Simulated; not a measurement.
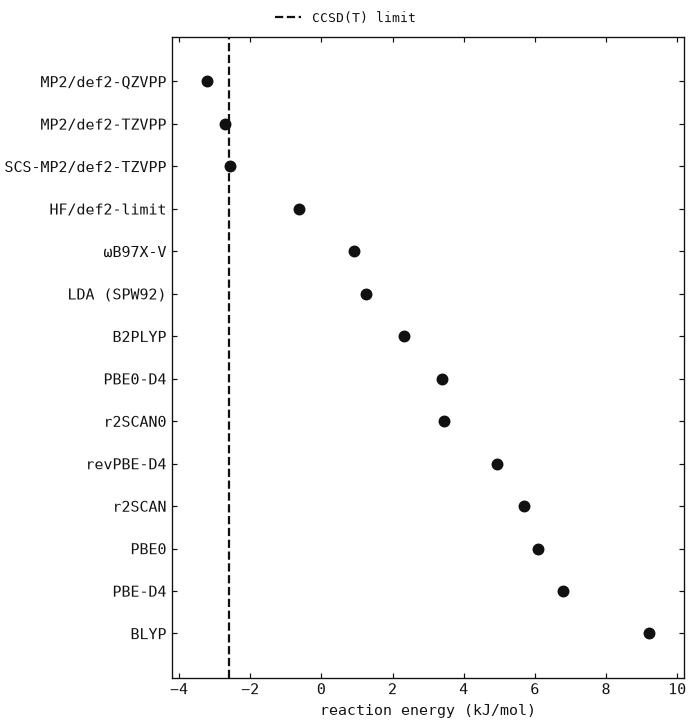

Electronic reaction energy of BH₂Cl (BCl) + CH₆BN (BNC) → CH₇B₂N (BN(B)C) + HCl (Cl) (SMILES in brackets) at several levels (functionals in def2-TZVPP unless a basis is named), isolated molecules at PBE0-D4 triple-zeta geometries, minima by their frequencies, no zero-point or thermal terms. The line is frozen-core CCSD(T) at the basis limit (MP2 extrapolated from triple and quadruple zeta, plus CCSD(T) less MP2 in a smaller set). B2PLYP holds a correlation term that converges slowly with the basis, so part of the distance to the limit is basis error. No dispersion term is added to B2PLYP, r2SCAN0, r2SCAN, PBE0 and BLYP. The distance of MP2/def2-QZVPP, MP2/def2-TZVPP and SCS-MP2/def2-TZVPP to the limit includes basis error.

**What do zero-point energy and temperature add?**

Zero-point change −8.2 kJ/mol; at 298.15 K and 1 bar the CCSD(T) limit plus thermal terms gives an enthalpy of reaction of −9.0 and a free energy of −6.2 kJ/mol (harmonic PBE0-D4 modes, ideal gas).

**Give the values.**

| level | kJ/mol | less CCSD(T) limit |
| --- | --- | --- |
| MP2/def2-QZVPP | −3.2 | −0.6 |
| MP2/def2-TZVPP | −2.7 | −0.1 |
| SCS-MP2/def2-TZVPP | −2.6 | 0.0 |
| HF/def2-limit | −0.6 | 2.0 |
| ωB97X-V | 0.9 | 3.5 |
| LDA (SPW92) | 1.2 | 3.9 |
| B2PLYP | 2.3 | 4.9 |
| PBE0-D4 | 3.4 | 6.0 |
| r2SCAN0 | 3.4 | 6.1 |
| revPBE-D4 | 4.9 | 7.6 |
| r2SCAN | 5.7 | 8.3 |
| PBE0 | 6.1 | 8.7 |
| PBE-D4 | 6.8 | 9.4 |
| BLYP | 9.2 | 11.8 |
| CCSD(T) limit | −2.6 | 0.0 |
